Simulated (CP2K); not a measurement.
# GFN1-xTB run of BNH2Cl (SMILES N[B]Cl)

What is the energy difference between two shapes of BNH2Cl at GFN1-xTB? 

The calculation is run with CP2K 2026.2.

2 further runs of the same task are left out: 2 set aside as unsound or not needed.

## Step 1: The molecule

BNH2Cl has 5 atoms, charge 0, and is taken as a doublet. SMILES: `N[B]Cl`. The coordinates come from a PBE0-D4/def2-TZVP relaxation. This is one conformer, not always the lowest.

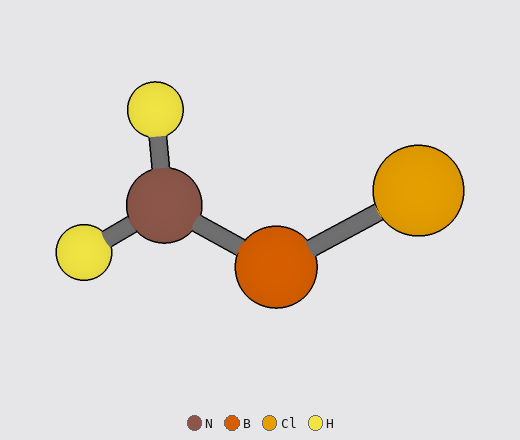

Viewed from a chosen angle; nitrogen brown, boron orange, chlorine amber, hydrogen yellow.

## Step 2: The energy at GFN1-xTB

molecule.xyz

```xyz
5

N     -0.334000     0.412100    -0.256700
B     -0.098400    -0.544600     0.704400
Cl     1.343200    -1.526200     0.784600
H     -1.176700     0.959900    -0.273100
H      0.315800     0.625100    -1.000600
```

job.inp

```
&GLOBAL
  PROJECT job
  RUN_TYPE ENERGY
  PRINT_LEVEL MEDIUM
&END

&FORCE_EVAL
  METHOD QUICKSTEP
  &DFT
    MULTIPLICITY 2
    UKS T
    &QS
      METHOD XTB
      EPS_DEFAULT 1.0E-10
      &XTB
        GFN_TYPE 1
        CHECK_ATOMIC_CHARGES F
      &END
    &END
    &POISSON
      PERIODIC NONE
      POISSON_SOLVER ANALYTIC
    &END
    &SCF
      SCF_GUESS ATOMIC
      EPS_SCF 1.0E-06
      MAX_SCF 100
      &DIAGONALIZATION
        ALGORITHM STANDARD
      &END
      &MIXING
        METHOD BROYDEN_MIXING
        ALPHA 0.2
        NBUFFER 8
      &END
    &END
    &PRINT
      &MOMENTS
        PERIODIC F
        REFERENCE COM
        MAX_MOMENT 1
      &END
      &MO ON
        ENERGIES T
        OCCUPATION_NUMBERS T
        NDIGITS 6
        &EACH
          QS_SCF 0
        &END
        ADD_LAST NUMERIC
      &END
      &HIRSHFELD OFF
      &END
    &END
  &END
  &SUBSYS
    &CELL
      ABC 10.5 10.5 9.8
      PERIODIC NONE
    &END
    &TOPOLOGY
      COORD_FILE_NAME molecule.xyz
      COORD_FILE_FORMAT XYZ
      &CENTER_COORDINATES
      &END
    &END
  &END
&END
```

Started as:

```sh
$ OMP_NUM_THREADS=1 cp2k.psmp job.inp > job.out
```

What it wrote:

```text
CP2K| version string:                                       CP2K version 2026.2
[...]
 GLOBAL| Method name                                                        CP2K
[...]
 GLOBAL| Run type                                                         ENERGY
[...]
                             - Atoms:                                          5
[...]
                             - Spherical basis functions:                     21
[...]
 Number of electrons:                                                          9
[...]
     1 NoMix/Diag. 0.20E+00    0.0     0.14933854        -9.9036954108 -9.90E+00
[...]
    22 Broy./Diag. 0.20E+00    0.0     0.00000033        -9.9250136779 -1.92E-07
  *** SCF run converged in    22 steps ***
[...]
 TB_DIPOLE| Moment [Debye]         -1.51379396       1.57483349      -0.73211245
 TB_DIPOLE| Derivative [a.u.]       0.00000000       0.00000000       0.00000000
[...]
 ENERGY| Total FORCE_EVAL ( QS ) energy [hartree]             -9.925013677854295
[...]
```

It took 1.1 s on 1 thread of Intel Xeon 6975P-C (Granite Rapids), shared host; peak memory 0.19 GiB.

## Step 3: The distorted shape at the same level

molecule.xyz

```xyz
5

N     -0.376173     0.458350    -0.330344
B     -0.088320    -0.558118     0.722799
Cl     1.459956    -1.553794     0.768897
H     -1.222307     0.958725    -0.311719
H      0.447273     0.550009    -0.962647
```

molecule.inp

```
&GLOBAL
  PROJECT molecule
  RUN_TYPE ENERGY
  PRINT_LEVEL MEDIUM
&END GLOBAL

&FORCE_EVAL
  METHOD Quickstep
  &DFT
    MULTIPLICITY 2
    LSD T
    &QS
      METHOD XTB
      EPS_DEFAULT 1.0E-10
      &XTB
        GFN_TYPE 1
        CHECK_ATOMIC_CHARGES F
      &END XTB
    &END QS
    &POISSON
      PERIODIC NONE
      POISSON_SOLVER ANALYTIC
    &END POISSON
    &SCF
      SCF_GUESS ATOMIC
      EPS_SCF 1.0E-06
      MAX_SCF 100
      &DIAGONALIZATION
        ALGORITHM STANDARD
      &END DIAGONALIZATION
      &MIXING
        METHOD BROYDEN_MIXING
        ALPHA 0.2
        NBUFFER 8
      &END MIXING
    &END SCF
    &PRINT
      &MOMENTS
        PERIODIC F
        REFERENCE COM
        MAX_MOMENT 1
      &END MOMENTS
      &MO ON
        ENERGIES T
        OCCUPATION_NUMBERS T
        NDIGITS 6
        &EACH
          QS_SCF 0
        &END EACH
        ADD_LAST NUMERIC
      &END MO
      &HIRSHFELD OFF
      &END HIRSHFELD
    &END PRINT
  &END DFT
  &SUBSYS
    &CELL
      ABC 10.7 10.5 9.7
      PERIODIC NONE
    &END CELL
    &TOPOLOGY
      COORD_FILE_NAME molecule.xyz
      COORD_FILE_FORMAT XYZ
      &CENTER_COORDINATES
      &END CENTER_COORDINATES
    &END TOPOLOGY
  &END SUBSYS
&END FORCE_EVAL
```

Started as:

```sh
$ OMP_NUM_THREADS=1 cp2k.psmp -i molecule.inp > molecule.out 2>&1
```

What it wrote:

```text
CP2K| version string:                                       CP2K version 2026.2
[...]
 GLOBAL| Method name                                                        CP2K
[...]
 GLOBAL| Run type                                                         ENERGY
[...]
                             - Atoms:                                          5
[...]
                             - Spherical basis functions:                     21
[...]
 Number of electrons:                                                          9
[...]
     1 NoMix/Diag. 0.20E+00    0.0     0.25554347        -9.8775776074 -9.88E+00
[...]
    19 Broy./Diag. 0.20E+00    0.0     0.00000049        -9.9110927329 -1.81E-06
  *** SCF run converged in    19 steps ***
[...]
 TB_DIPOLE| Moment [Debye]         -1.58819216       1.51190936      -0.54086457
 TB_DIPOLE| Derivative [a.u.]       0.00000000       0.00000000       0.00000000
[...]
 ENERGY| Total FORCE_EVAL ( QS ) energy [hartree]             -9.911092732907621
[...]
```

It took 1.1 s on 1 thread of Intel Xeon 6975P-C (Granite Rapids), shared host; peak memory 0.19 GiB.

## Step 4: Summary of results

At GFN1-xTB:

```
                                                  quantity         value
                                 first shape: total energy   -9.92501 Eh
    first shape: dipole moment (from atomic charges alone)        2.30 D
           first shape: HOMO energy (highest over α and β)      -8.48 eV
                            first shape: dispersion energy  -3.04 kJ/mol
                             distorted shape: total energy   -9.91109 Eh
distorted shape: dipole moment (from atomic charges alone)        2.26 D
       distorted shape: HOMO energy (highest over α and β)      -9.05 eV
                        distorted shape: dispersion energy  -3.02 kJ/mol
                    energy change with the atoms displaced      0.379 eV
```

What this shows: With the atoms displaced the energy rises by 0.38 eV (8.7 kcal/mol). The first shape isn't relaxed at this level, so the change isn't measured from a minimum. The dipole (first shape) comes from point charges on the atoms alone, without atomic dipoles, so it is partial. The dipole (distorted shape) comes from point charges on the atoms alone, without atomic dipoles, so it is partial.
